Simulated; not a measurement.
GaP (slab)

Input file:

```
crystal:
  lattice:
    - [3.733, 0.0, 0.0]
    - [-1.8665, 3.2328728323, 0.0]
    - [0.0, 0.0, 28.0]
  atoms:
    - { symbol: Ga, position: [0.3333333333, 0.6666666667, 0.5025535714] }
    - { symbol: P, position: [0.6666666667, 0.3333333333, 0.4974464286] }
  periodic: [true, true, false]
basis:
  ecutwfc: 420
kpoints:
  mp_grid: { grid: [9, 9, 1] }
hamiltonian:
  xc: lda
scf:
  occupations: { method: gaussian, width: 0.02 }
output:
  forces: true
  stress: true
  eigenvalues: true
  write_density: true
  write_potential: true
  elf: true
  volumetric_format: npy
```

Run with:

```sh
dft run input.yaml --threads 1 --pin off --max-ram 3072MiB --backend cpu --events-out ev --progress --plain --runs-dir out
```

Method: DFT LDA, scalar-relativistic, plane waves, PAW.

In a PAW calculation such maps are meaningful between the atoms, not at the nuclei.

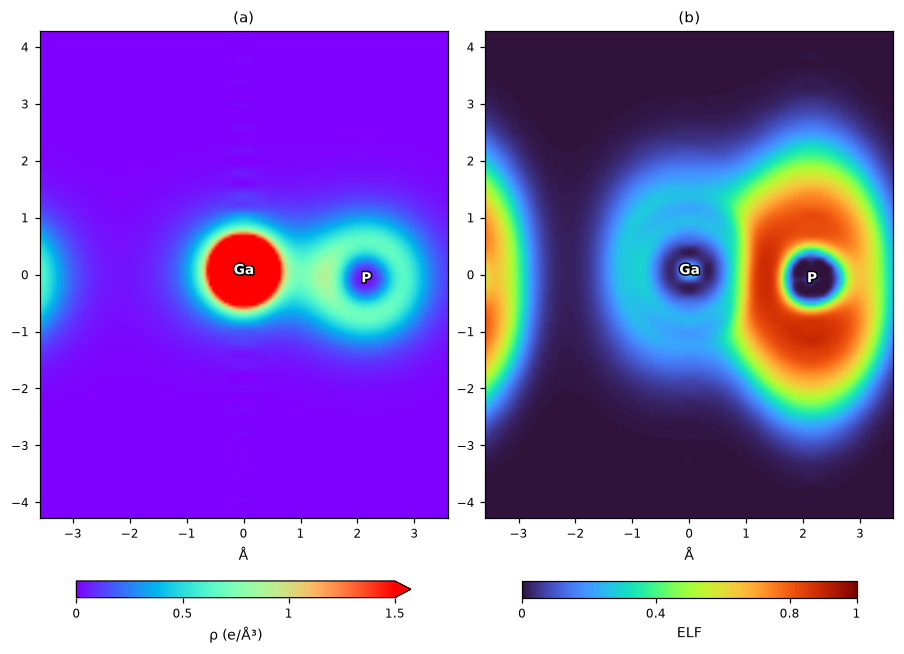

Figure 1. (a) valence electron density; (b) ELF on the (110) plane of the calculation cell, a cut from vacuum to vacuum.

> Read the bonding off the picture.

The section cuts through Ga and P sites.
Ga–P (2.16 Å): the density is about 0.73 e/Å³ at the midpoint; the ELF peaks at about 0.90 in the valence shell of P, 0.8 Å from its nucleus, and is about 0.75 at the midpoint.
The density dies away to nearly zero in the vacuum.
The ELF also peaks beside P, away from the bonds: lone-pair regions.

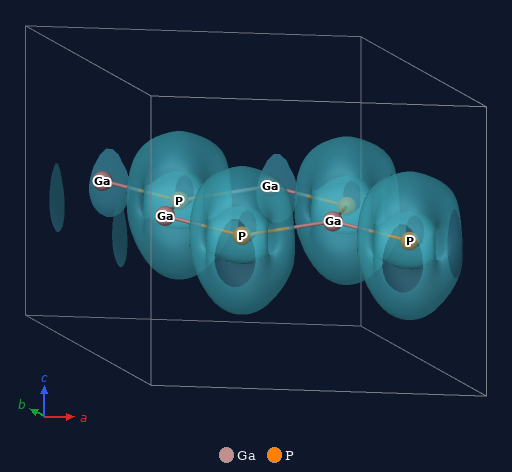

Figure 2. Isosurface of the ELF at 0.7 (cyan), seen slightly off an axis. Only the valence region is drawn (cores and ρ < 0.01 e/Å³ removed). Sticks mark near contacts.

> What do the ELF domains correspond to?

The surface consists of one region on P in which the atom's valence shell and bonds are merged, counted in one cell of 2 atoms. Counts are for one cell; the picture repeats the cell along the surface.

> Metal or insulator at this level of theory?

It is gapped, with a Kohn–Sham gap of 2.3 eV on the k-point mesh, an upper bound to the gap of this method.

The LDA single point behind this (2 atoms in its input) needed 10 s (wall time) on one thread of Arm Neoverse V1, with a peak memory of 0.4 GiB. The host was shared, so the time is rough. The program was a development build.
